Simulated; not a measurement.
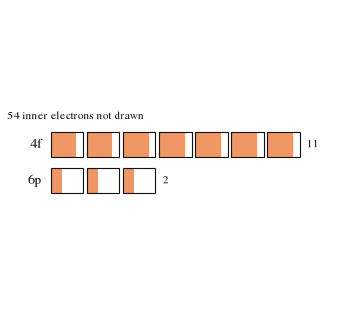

Figure 1. The outer shells as the input fills them: a box for each of the 2l + 1 orbitals, shaded by the share of the shell that is filled, with the electron count at the right.

# Atomic calculation, with input and output: Ho

The neutral holmium atom in the configuration [Xe] 4f11 6p2 (high spin). Computed at this level: scalar-relativistic Kohn-Sham, SCAN, spin-polarised, spherical densities, finite nucleus (the in-house radial solver).

**The input**
```
Z 67
configuration [Xe] 4f11 6p2
relativity scalar-relativistic
functional scan,scan
spin polarised
nucleus finite rms 5.2022 fm
c 137.035999084
```

Energies in input and log are in hartree, lengths in bohr (the nuclear radius in fm).

**Output**
```
1s      1   1.0000       -2042.12457627
2s      1   1.0000        -342.51209945
2p      1   3.0000        -303.29797679
3s      1   1.0000         -76.96476699
3p      1   3.0000         -64.89764784
3d      1   5.0000         -49.58432557
4s      1   1.0000         -15.48860842
4p      1   3.0000         -11.49789959
4d      1   5.0000          -6.09659144
4f      1   7.0000          -0.25811528
5s      1   1.0000          -1.99786996
5p      1   3.0000          -1.07547975
6p      1   2.0000          -0.09665494
1s      2   1.0000       -2042.12427738
2s      2   1.0000        -342.50961945
2p      2   3.0000        -303.29599090
3s      2   1.0000         -76.91074523
3p      2   3.0000         -64.84162852
3d      2   5.0000         -49.53866733
4s      2   1.0000         -15.36903266
4p      2   3.0000         -11.37949683
4d      2   5.0000          -5.97749669
4f      2   4.0000          -0.14780557
5s      2   1.0000          -1.97292634
5p      2   3.0000          -1.05666736
6p      2   0.0000          -0.04302046
Etot -12616.940980347847
Ekin 13643.342996688727
Encl -30911.64918961376
Eh 4922.777901757455
Exc -271.41268918026793
err 3.7713678965839644e-06
it 15
```

**Slater integrals of the outer shells (hartree)**

```tsv
integral	value
F0(6p,6p)	0.1732
F2(6p,6p)	0.0944
F0(6p,4f)	0.2270
F2(6p,4f)	0.0207
G2(6p,4f)	0.0053
G4(6p,4f)	0.0047
F0(6p,5p)	0.2211
F2(6p,5p)	0.0396
G0(6p,5p)	0.0071
G2(6p,5p)	0.0091
F0(6p,5s)	0.2233
G1(6p,5s)	0.0114
F0(4f,4f)	1.1362
F2(4f,4f)	0.5254
F4(4f,4f)	0.3270
F6(4f,4f)	0.2345
F0(4f,5p)	0.7155
F2(4f,5p)	0.2443
G2(4f,5p)	0.1333
G4(4f,5p)	0.1008
```

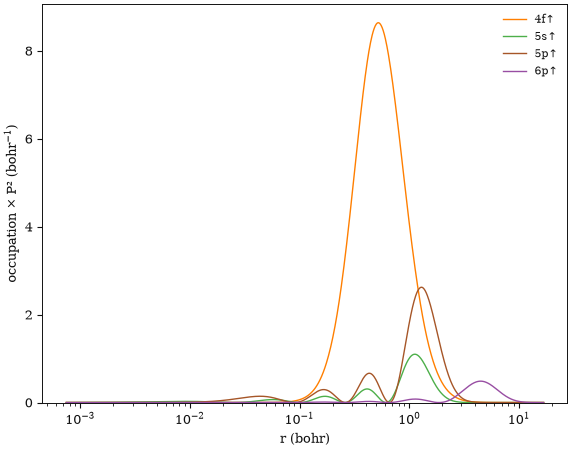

Figure 2. The radial probability densities P² of 5p up, 5s up, 6p up and 4f up, each times its occupation. 4f up: outer maximum at 0.523 bohr, ⟨r⟩ = 0.834 bohr, 0 nodes, eigenvalue −7.02 eV; 5s up: outer maximum at 1.13 bohr, ⟨r⟩ = 1.27 bohr, 4 nodes, eigenvalue −54.4 eV; 5p up: outer maximum at 1.29 bohr, ⟨r⟩ = 1.51 bohr, 3 nodes, eigenvalue −29.3 eV; 6p up: outer maximum at 4.48 bohr, ⟨r⟩ = 5.21 bohr, 4 nodes, eigenvalue −2.63 eV.

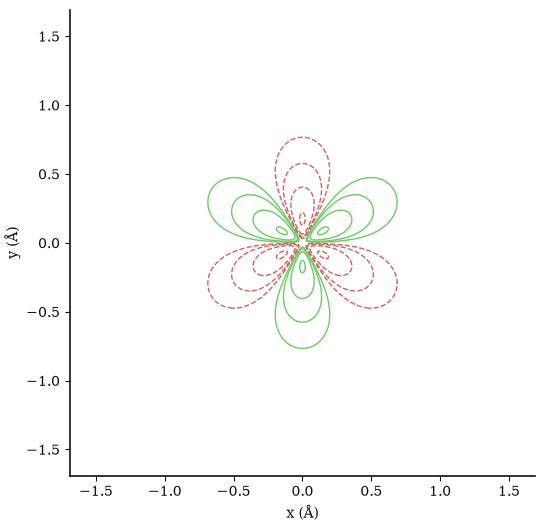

Figure 3. One occupied orbital of up spin is shown. In the xy plane through the nucleus, contours of ψ are drawn, solid for positive and dashed for negative values, each about twice the one before. (1 bohr = 0.529 Å.) The radial function comes from the spherical calculation and is multiplied by a real spherical harmonic; the overall sign is chosen so that the largest lobe of P(r) is positive; at the scalar-relativistic level it is the large component. It is 4f(y(3x²−y²)) of up spin. It has three nodal planes that hold the z axis and no radial node. The maximum of P² lies at 0.523 bohr, ⟨r⟩ = 0.834 bohr, 90 % of the charge lies within 1.45 bohr, and the eigenvalue is −7.02 eV, with 7 electrons in the shell for this spin.

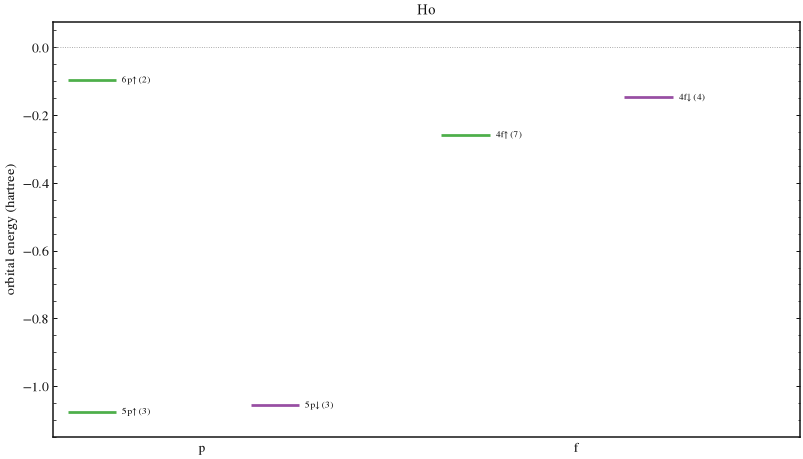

Figure 4. The outer levels are drawn by angular momentum (occupations in brackets, up spins at the left of each column and down spins at the right). The highest occupied level is 6p up at −0.0967 hartree. From the top down the occupied levels run 6p up (−0.0967 hartree), 4f down (−0.148 hartree), 4f up (−0.258 hartree), 5p down (−1.06 hartree), 5p up (−1.08 hartree). The largest exchange splitting (down less up) among the shells drawn in both spins is that of 4f, 0.110 hartree.

**Results in brief**

- outcome: converged
- total energy: −12616.9410 hartree
- kinetic energy: 13643.3430 hartree
- electron–nucleus energy: −30911.6492 hartree
- Hartree energy: 4922.7779 hartree
- exchange–correlation energy: −271.412689 hartree
- radius at density 0.001 e/bohr³: 5.62 bohr
- SCF iterations: 15
- hardware: 1 CPU thread, shared host

Run time: the run behind this needed 0.27 s of wall time on one thread (processor not recorded).
